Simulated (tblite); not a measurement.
**Molecular dynamics of C$_{5}$H$_{7}$NO**

The run: molecular dynamics of C$_{5}$H$_{7}$NO (2,4-dimethyloxazole). Method and program: GFN2-xTB Langevin dynamics, gas phase (tblite 0.8.0).

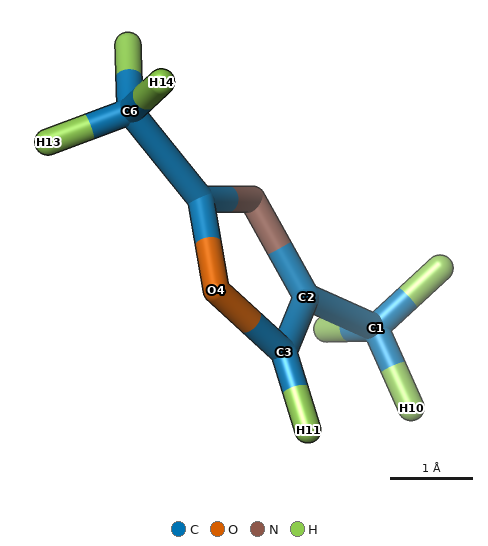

The input geometry (stick view, seen at a tilt; atoms are numbered from 1 in the order of the input).

### Input
```
{"job": {"dt": 1.5, "steps": 8000, "equilibration": 400, "friction": 0.005, "h_mass": 4.0, "temperature": 250, "xc": "GFN2-xTB", "basis": "xTB", "kind": "md"}, "charge": 0, "multiplicity": 1}
C     -2.345518     0.678626     0.001183
C     -1.008344     0.038072    -0.052355
C     -0.667063    -1.257559    -0.283196
O      0.685504    -1.357853    -0.231141
C      1.112598    -0.108193     0.031359
C      2.562665     0.165437     0.160024
N      0.150583     0.748855     0.145281
H     -2.501159     1.129247     0.979483
H     -2.407356     1.469767    -0.743469
H     -3.122033    -0.057655    -0.186467
H     -1.229684    -2.144820    -0.484369
H      2.702664     1.221118     0.367111
H      2.986143    -0.427035     0.969331
H      3.078289    -0.099897    -0.761440
```

The first line tells a small driver script what to run in tblite; the rest is the geometry in Å.

Machine: 1 CPU thread, shared host.

Command:
```bash
OMP_NUM_THREADS=1 python <driver script> task.json out
```

### The program's output
```
t/fs     T/K   E - E0/eV
     0.0    257.9     0.0000
   525.0    246.6     0.3238
  1050.0    235.9     0.5052
  1575.0    172.8     0.4558
  2100.0    301.7     0.5174
  2625.0    323.7     0.3019
  3150.0    189.1     0.2989
  3675.0    252.1     0.3390
  4200.0    175.0     0.3344
  4725.0    220.1     0.4293
  5250.0    173.1     0.4322
  5775.0    402.9     0.3965
  6300.0    180.2     0.3710
  6825.0    191.1     0.4791
  7350.0    184.5     0.2732
  7875.0    298.5     0.4679
  8400.0    291.6     0.3451
  8925.0    220.4     0.3111
  9450.0    316.0     0.2317
  9975.0    162.0     0.3313
 10500.0    172.5     0.3873
 11025.0    325.0     0.2553
 11550.0    256.9     0.3366
 12075.0    179.9     0.3155
 12600.0    259.3     0.5747
```

### Trajectory as extended XYZ (Å, eV, eV/Å), 15 of the 25 frames kept, from step=0 to step=8400
```
14
Properties=species:S:1:pos:R:3:forces:R:3 step=0 time_fs=0.0 energy=-578.83835 temperature=257.9
C    -2.3455    0.6786    0.0012   -0.0010   0.0000   0.0000
C    -1.0083    0.0381   -0.0524   -0.0010   0.0000   0.0010
C    -0.6671   -1.2576   -0.2832    0.0010  -0.0010  -0.0020
O     0.6855   -1.3579   -0.2311    0.0010  -0.0010  -0.0010
C     1.1126   -0.1082    0.0314   -0.0010   0.0010  -0.0010
C     2.5627    0.1654    0.1600   -0.0020  -0.0010   0.0000
N     0.1506    0.7489    0.1453   -0.0010   0.0000   0.0000
H    -2.5012    1.1292    0.9795    0.0000   0.0000  -0.0010
H    -2.4074    1.4698   -0.7435    0.0010   0.0000   0.0010
H    -3.1220   -0.0577   -0.1865    0.0000   0.0010   0.0000
H    -1.2297   -2.1448   -0.4844    0.0010   0.0010   0.0020
H     2.7027    1.2211    0.3671    0.0020   0.0000   0.0000
H     2.9861   -0.4270    0.9693    0.0010  -0.0010   0.0030
H     3.0783   -0.0999   -0.7614   -0.0010   0.0000  -0.0020
14
Properties=species:S:1:pos:R:3:forces:R:3 step=700 time_fs=1050.0 energy=-578.33317 temperature=235.9
C    -3.1557    1.0145    0.6286    1.3010  -1.0220  -1.3120
C    -2.2643    0.2282   -0.3182   -0.1610  -1.2500  -0.8370
C    -2.5174   -0.5517   -1.4243    2.4140  -0.0470   0.4630
O    -1.2411   -1.0616   -1.8862   -1.5310   1.2060   1.0910
C    -0.3580   -0.5157   -1.0065    0.3520  -0.8140  -0.6870
C     1.1212   -0.7460   -1.0496    0.1790   0.2990   0.5020
N    -0.8959    0.1949   -0.1013   -0.8030   1.0060   0.9670
H    -4.1873    1.0238    0.2241    0.8330   0.4050   0.5640
H    -3.0527    0.5165    1.5976   -0.3980   0.3520  -0.1450
H    -2.5403    1.9190    0.6099   -1.1210   0.4380   0.5230
H    -3.3840   -0.8356   -1.9607   -0.1740  -0.1100  -0.2150
H     1.6099   -0.2387   -0.1769   -0.6310  -0.0290  -0.9680
H     1.3741   -1.7848   -0.9065   -0.1840  -0.5010  -0.2080
H     1.5462   -0.4226   -2.0038   -0.0770   0.0660   0.2620
14
Properties=species:S:1:pos:R:3:forces:R:3 step=1050 time_fs=1575.0 energy=-578.38253 temperature=172.8
C    -2.8798    0.9460    1.9303   -0.3920  -1.5090   0.5860
C    -2.2988    0.5434    0.6067   -0.2110   0.0590  -0.1580
C    -2.9879    0.5873   -0.5619    1.7860  -1.0470  -0.2270
O    -2.2089    0.1015   -1.5963    0.5190   0.8790   1.5130
C    -1.0160   -0.1115   -0.9646    0.0370  -0.0060   0.4110
C     0.1914   -0.4577   -1.7264   -0.5040  -1.7200  -1.0620
N    -1.0306    0.0729    0.3169   -0.4860   0.4220   0.0850
H    -3.1256    2.0063    1.9749   -0.0500  -0.2590  -0.0870
H    -3.7977    0.2942    2.1585    0.9660   1.1240  -0.5590
H    -2.1981    0.6841    2.7436    0.1630   0.2990  -0.2300
H    -3.9085    0.9797   -0.7427   -2.0850   0.5470  -0.6710
H     1.1222   -0.0531   -1.4224    0.4790   0.2310   1.0420
H     0.2636   -1.5680   -1.8307    0.1540   0.6300   0.3360
H     0.0764   -0.1136   -2.7277   -0.3750   0.3500  -0.9810
14
Properties=species:S:1:pos:R:3:forces:R:3 step=1750 time_fs=2625.0 energy=-578.53648 temperature=323.7
C    -4.2759    0.4494    0.5226   -0.5070  -1.5200  -0.1640
C    -3.4497    0.3001   -0.6896    0.4930   0.9260  -0.2040
C    -3.8004   -0.0307   -1.9734   -0.9970  -0.1770   1.6220
O    -2.6788   -0.1008   -2.6603    1.5540  -0.3530  -1.5660
C    -1.6594    0.2278   -1.8309   -0.3890   0.8870   0.2430
C    -0.2632    0.3040   -2.3454   -1.1870   1.0880  -1.6080
N    -2.0785    0.5947   -0.6515   -1.1310  -1.5040  -0.6600
H    -4.0447   -0.4090    1.1897   -0.0640   0.7090  -0.1120
H    -4.0605    1.3772    0.9707    0.2480   0.8570   0.7850
H    -5.3400    0.3867    0.2858    0.1190   0.0640  -0.0720
H    -4.7748   -0.2867   -2.4080    0.9190   0.1540   0.1990
H     0.0894    1.3436   -2.2539    0.1270  -0.5560   0.3250
H     0.3502   -0.4148   -1.8890    0.8570  -0.5520   0.7580
H    -0.2885    0.0952   -3.4324   -0.0430  -0.0210   0.4540
14
Properties=species:S:1:pos:R:3:forces:R:3 step=2450 time_fs=3675.0 energy=-578.49935 temperature=252.1
C    -5.0658    1.6190    1.4920    0.6110   1.1880   0.6760
C    -4.6397    1.4041    0.0988    0.0640  -1.1270   0.3180
C    -5.2829    1.3519   -1.0838   -1.4150   0.4580  -0.6640
O    -4.4550    0.8306   -2.0278   -0.0080   0.1200   0.4060
C    -3.3243    0.5162   -1.3327    0.3160   0.5720  -1.0600
C    -2.0828    0.1244   -2.0922    0.0830  -0.9060   1.0950
N    -3.4289    0.7962   -0.0787    1.0850   0.2480  -0.0870
H    -5.9251    1.0144    1.7066   -0.3750  -0.1850   0.2390
H    -4.1957    1.3005    2.0910   -0.5650   0.1270  -0.0030
H    -5.2866    2.6858    1.7528    0.1060  -0.8450  -0.3820
H    -6.3264    1.6371   -1.3020    1.0630  -0.2280  -0.2230
H    -2.2979   -0.6560   -2.8291   -0.0150   0.3700   0.0620
H    -1.5191    0.9407   -2.5303   -0.5800   0.3260  -0.2620
H    -1.3702   -0.2818   -1.3562   -0.3700  -0.1190  -0.1150
14
Properties=species:S:1:pos:R:3:forces:R:3 step=3150 time_fs=4725.0 energy=-578.40910 temperature=220.1
C    -5.6212    1.2605    1.4227    0.9740  -0.9970   0.3570
C    -4.4331    1.2354    0.5371   -1.5240  -0.4790  -0.1270
C    -4.4139    0.6618   -0.6923    2.0520   1.2760  -0.5970
O    -3.1521    0.9542   -1.2468   -0.2640  -0.5040   1.8850
C    -2.4851    1.5283   -0.1897    0.0090   0.3560  -0.4620
C    -1.0533    1.9266   -0.2227    0.6970  -0.0960  -1.8920
N    -3.2372    1.7641    0.8384    0.7990  -0.0810  -0.0420
H    -5.3380    1.4082    2.4386    0.5090  -0.2650   0.8750
H    -6.2541    2.0632    1.2445   -1.2220   1.3890  -0.8830
H    -6.1346    0.3241    1.3014   -0.4020  -0.2660   0.0800
H    -5.1049    0.1755   -1.3092   -0.5440  -0.3500  -0.4440
H    -0.8086    2.5710    0.6122   -0.0480  -0.4760   0.3210
H    -0.3536    1.0211   -0.3328   -1.0270   1.3620   0.3040
H    -0.9022    2.5928   -1.1257   -0.0080  -0.8700   0.6240
14
Properties=species:S:1:pos:R:3:forces:R:3 step=3500 time_fs=5250.0 energy=-578.40616 temperature=173.1
C    -6.3340    0.2415    0.2514   -0.6110  -1.6190  -0.4320
C    -4.9719    0.6328   -0.1253    1.1680   1.6230  -1.9750
C    -4.5160    1.0254   -1.3941   -1.7160  -0.7290   0.9400
O    -3.2227    1.2874   -1.3378    1.0080   0.0960   0.4520
C    -2.8849    1.0982   -0.0310    0.6410   0.7040  -0.5960
C    -1.4577    1.3348    0.3463   -1.1090  -0.1160   0.3450
N    -3.8776    0.7819    0.7058   -1.0340  -0.9480   0.5170
H    -6.6466    0.6241    1.1773    0.1930   0.3380   1.6530
H    -7.1516    0.5970   -0.3848    0.6420  -0.2310  -0.6590
H    -6.3656   -0.8899    0.3077   -0.1600   1.1170  -0.0640
H    -4.9979    1.1753   -2.3452   -0.0440  -0.2160   0.2040
H    -1.1974    2.3215    0.0447    0.3430   0.7790  -0.6170
H    -1.3896    1.3819    1.4439    0.2870  -0.8780  -0.5370
H    -0.8980    0.6081   -0.2447    0.3920   0.0800   0.7690
14
Properties=species:S:1:pos:R:3:forces:R:3 step=4200 time_fs=6300.0 energy=-578.46737 temperature=180.2
C    -4.7365   -0.9465    1.5657    0.7660  -0.5630  -0.7590
C    -3.4687   -0.4757    0.8888   -0.2140  -0.3350   1.0090
C    -3.2810    0.7062    0.2598    0.4220  -0.1430  -0.7040
O    -2.0556    0.6348   -0.3378    0.1660   0.3950  -0.5140
C    -1.5568   -0.5827   -0.0524    0.3140   0.5270   1.2720
C    -0.1167   -0.8482   -0.2928    0.3100   0.6960  -1.0430
N    -2.3248   -1.2658    0.7327   -1.3420   0.3800  -0.0630
H    -5.1703   -1.4606    0.7118   -0.7000  -0.3960   0.2260
H    -4.5263   -1.6843    2.3451   -0.0230   0.3220  -0.1500
H    -5.4392   -0.1857    1.9033    0.5360   0.0850  -0.0450
H    -3.9023    1.5574    0.0187    0.2710  -0.2900   0.2800
H     0.3724   -1.3101    0.5642   -0.1670   0.3860  -0.0270
H     0.0341   -1.5132   -1.1328   -0.1600  -0.4130  -0.2060
H     0.3463    0.1091   -0.6395   -0.1790  -0.6530   0.7240
14
Properties=species:S:1:pos:R:3:forces:R:3 step=4900 time_fs=7350.0 energy=-578.56514 temperature=184.5
C    -2.5420   -2.8405    0.6962    0.8250  -1.5220   0.4940
C    -1.6817   -1.6336    0.7041   -0.1860   1.0690   0.5930
C    -1.5398   -0.6729    1.7033    0.0250  -0.8490  -1.1440
O    -0.6081    0.2160    1.2639    0.2680  -0.1750  -0.0280
C    -0.2159   -0.2332    0.0333   -0.8420   0.0350   0.9870
C     0.9591    0.3175   -0.6181    0.4150   1.2030  -1.1320
N    -0.9008   -1.2476   -0.3594    0.1800  -1.1100   0.3580
H    -3.4402   -2.6538    0.1612   -0.8660   0.2150  -0.2640
H    -2.0891   -3.7525    0.1979   -0.0540   1.2530   0.3930
H    -2.7517   -3.1633    1.7374   -0.0720   0.3990  -0.5960
H    -2.0252   -0.5173    2.6565    0.3180  -0.0550  -0.3640
H     1.0847   -0.1083   -1.6283   -0.2120   0.2220   0.5070
H     0.8993    1.4188   -0.6749   -0.1060  -0.3500  -0.1680
H     1.8566    0.1273   -0.0567    0.3080  -0.3370   0.3640
14
Properties=species:S:1:pos:R:3:forces:R:3 step=5250 time_fs=7875.0 energy=-578.37044 temperature=298.5
C    -2.0877   -2.2865    1.0064   -1.9200  -1.6540   1.8600
C    -1.3971   -1.0466    0.8246   -0.2290   1.9850   1.6380
C    -1.5361    0.2209    1.4167   -1.0540  -2.2850  -0.4250
O    -0.6895    1.0230    0.7706   -0.2060   1.1360   0.9040
C    -0.0160    0.2681   -0.0742    0.1480  -0.9070   0.1190
C     1.0717    0.8799   -0.8559    0.3800  -0.5550  -0.5610
N    -0.3699   -1.0027   -0.0054    1.2740   1.2490  -2.0290
H    -1.8043   -3.0013    0.2838    0.4290  -0.5730  -0.9480
H    -1.8939   -2.7560    1.9816    0.3920   0.1820   0.0460
H    -3.1917   -2.2554    1.0249    0.3110   0.5630  -0.3600
H    -2.2148    0.4398    2.2282    0.3650   0.6520  -0.4410
H     0.7086    1.5718   -1.6424    0.1960  -0.5390   0.4450
H     1.7514    1.4113   -0.1975   -0.0190   0.1920   0.0360
H     1.6100    0.0144   -1.2696   -0.0660   0.5530  -0.2830
14
Properties=species:S:1:pos:R:3:forces:R:3 step=5950 time_fs=8925.0 energy=-578.52726 temperature=220.4
C    -1.4428   -0.9333    0.3351   -1.3270   0.0430   1.2280
C    -0.8682    0.3570    0.7789   -0.6370  -0.3280   0.0730
C    -1.0568    0.9748    1.9724   -0.2220   0.2440  -0.0600
O    -0.3399    2.1222    1.9901    0.9000  -0.3790  -1.5450
C     0.3230    2.1080    0.7307   -1.2390  -0.0590   0.8560
C     1.2376    3.2357    0.4161   -0.3970  -0.8510   0.2360
N    -0.0506    1.1041    0.0009    1.0690   0.6430   0.3690
H    -1.9295   -1.3983    1.2346    0.5490   0.1650  -0.6990
H    -2.2899   -0.7408   -0.3506    0.8710  -0.3700  -0.1620
H    -0.6340   -1.5570   -0.0046   -0.2440  -0.2500  -0.5490
H    -1.7641    0.7167    2.7393    0.3800   0.2400   0.1850
H     1.0025    3.9608    1.1703    0.2150   0.6960   0.0580
H     2.2615    2.8977    0.5035    0.2660   0.0130   0.1190
H     1.0946    3.5783   -0.5966   -0.1840   0.1920  -0.1090
14
Properties=species:S:1:pos:R:3:forces:R:3 step=6650 time_fs=9975.0 energy=-578.50710 temperature=162.0
C     0.6668   -0.6430    0.6091   -1.1000  -0.3090  -0.9190
C     0.8182    0.7632    0.8935   -1.0470   3.0310   1.6650
C     0.0885    1.5499    1.7824    0.2750   0.0520   0.0000
O     0.5377    2.8689    1.7421   -0.3460  -2.0980  -0.5120
C     1.4748    2.8144    0.7900    0.7840  -0.4380  -0.2940
C     2.3411    4.0079    0.5778   -1.1400   0.5690  -1.2290
N     1.6597    1.6246    0.2615    0.5770   0.9460   0.0890
H     1.2695   -1.2804    1.2039    1.0260  -0.4320   0.1680
H    -0.3484   -0.9248    0.8699   -0.3310  -0.0970  -0.1980
H     0.8142   -0.7235   -0.4699    0.1920  -0.6040   0.2330
H    -0.7215    1.3169    2.4533    0.2120   0.1030  -0.0820
H     3.1798    3.7486   -0.0451    0.2510  -0.1910  -0.0720
H     1.7773    4.8272    0.0246    0.5250  -0.8510   0.8090
H     2.6667    4.3624    1.5354    0.1220   0.3200   0.3400
14
Properties=species:S:1:pos:R:3:forces:R:3 step=7350 time_fs=11025.0 energy=-578.58304 temperature=325.0
C    -1.1699   -1.5898   -0.2262    0.6760   0.9240   1.2520
C    -0.5902   -0.1928   -0.0905    1.1200  -0.6670  -0.1130
C    -0.9167    0.9992   -0.6362   -1.1880   0.3850  -0.7220
O    -0.1252    1.9848   -0.1464    0.0180  -0.8580   0.3070
C     0.7179    1.3216    0.6902   -0.4150  -0.4760  -0.9460
C     1.7107    2.1460    1.3585    1.3830   0.0760  -0.2730
N     0.5542    0.0328    0.7029   -1.2450   0.5970  -0.0420
H    -0.4630   -2.2925   -0.6380    0.3570   0.0140  -0.1330
H    -1.3473   -1.8900    0.8236   -0.1920  -0.1240  -0.5730
H    -2.0649   -1.6248   -0.8109   -0.4460   0.2280  -0.1410
H    -1.6980    1.3061   -1.3390    0.4620  -0.2600   0.5010
H     1.3943    3.1823    1.3706    0.1880   0.0660  -0.2770
H     1.8706    1.8240    2.3508   -0.1120  -0.4010   1.2720
H     2.7123    1.9853    0.9002   -0.6060   0.4940  -0.1120
14
Properties=species:S:1:pos:R:3:forces:R:3 step=7700 time_fs=11550.0 energy=-578.50179 temperature=256.9
C    -1.8926   -0.0249    0.4309   -1.0150   0.6370  -1.8490
C    -0.8119    0.9176    0.0873    0.5710   1.3090   0.3410
C    -0.4216    1.5544   -1.0505    0.1270   0.0790  -0.4990
O     0.5500    2.4599   -0.7458   -0.1950   0.4130   0.2580
C     0.6676    2.4337    0.6117   -0.2360  -1.2330  -0.3560
C     1.5766    3.3852    1.2973    0.7180   0.3090  -1.1280
N    -0.0863    1.5094    1.1156   -0.1810  -0.0200   0.4250
H    -1.9312   -0.1337    1.4531    0.4700  -0.6710   2.2700
H    -2.8958    0.4220    0.2363    0.6050  -0.2170  -0.5490
H    -1.7955   -0.9632   -0.1005   -0.0770  -0.1020   0.0130
H    -0.7206    1.5572   -2.0943    0.1270  -0.2950   0.4860
H     1.2193    4.3730    0.9696    0.1660  -0.0590   0.5980
H     1.6749    3.2720    2.3720   -0.5090  -0.0430  -0.1870
H     2.6027    3.3017    0.8715   -0.5710  -0.1070   0.1780
14
Properties=species:S:1:pos:R:3:forces:R:3 step=8400 time_fs=12600.0 energy=-578.26361 temperature=259.3
C    -1.2295   -0.3147    1.3370   -0.8220   0.7760  -2.3450
C    -0.9257    1.0682    0.7841   -0.9040  -1.8720   0.5400
C    -1.2625    1.6328   -0.4022   -0.8060  -0.2360  -0.5350
O    -0.8444    2.9242   -0.3597    0.1720  -0.2950  -0.7130
C    -0.2313    3.0212    0.8058   -0.4080   1.4270   0.8740
C     0.3136    4.3115    1.2658    1.8960   0.5070  -2.0890
N    -0.3178    1.9954    1.5779    0.3780  -0.5980  -0.5710
H    -1.6526   -0.1911    2.2777   -1.2180   0.2810   1.5070
H    -1.8880   -0.9133    0.6513    0.5930   0.7200   0.6460
H    -0.3557   -0.8437    1.5360    1.6820  -0.8880  -0.1180
H    -1.8869    1.3216   -1.2465    0.6590   0.1320   0.5690
H     0.2774    5.0831    0.4167   -0.8270  -0.7400   1.5110
H    -0.1408    4.5193    2.2291    0.4880   0.5380  -0.2770
H     1.4304    4.1406    1.2530   -0.8840   0.2490   1.0010
```

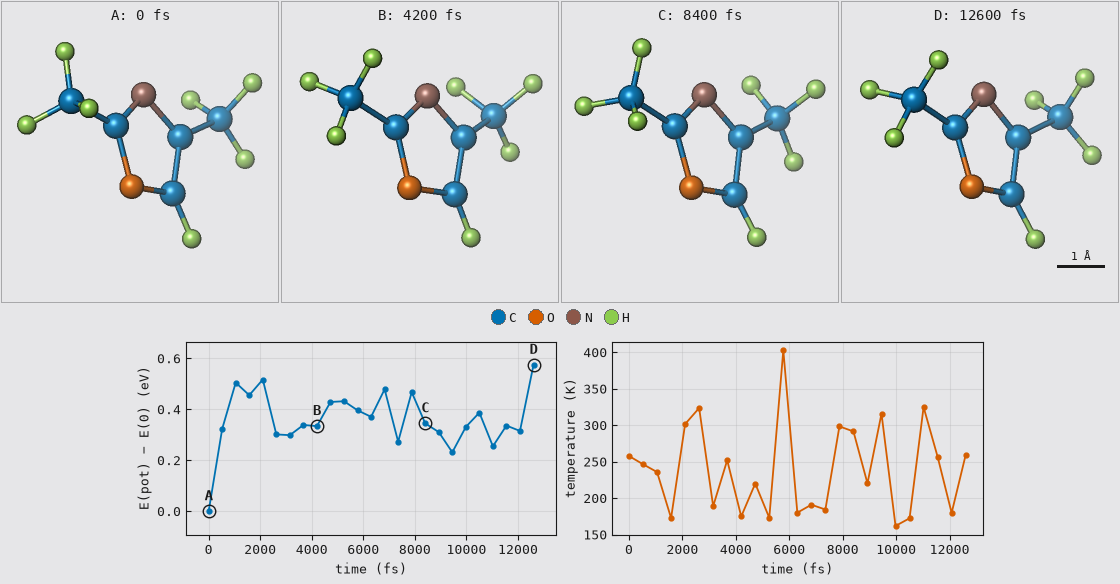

Frames of the molecular dynamics (ball-and-stick, seen at a tilt) above the curves, on which the letters mark them. The trajectory kept here has 25 frames over 12600 fs. The temperature starts at 258 K, ranges from 162 to 403 K and averages 234 K over the second half. The potential energy ends 0.575 eV above its first value. After an unweighted best fit of the last frame on the first, the root-mean-square displacement is 1.22 Å, and H14 has moved furthest (2.17 Å).

### Summary

```json
{"quantity": "outcome", "value": "finished"}
{"quantity": "mean temperature over the second half", "value": "234 K"}
{"quantity": "trajectory", "value": "25 frames kept, 12600 fs"}
{"quantity": "wall time", "value": "40 s"}
{"quantity": "peak memory", "value": "0.31 GiB"}
```

Hardware used: one thread of Arm Neoverse V1. The machine was shared with other jobs.
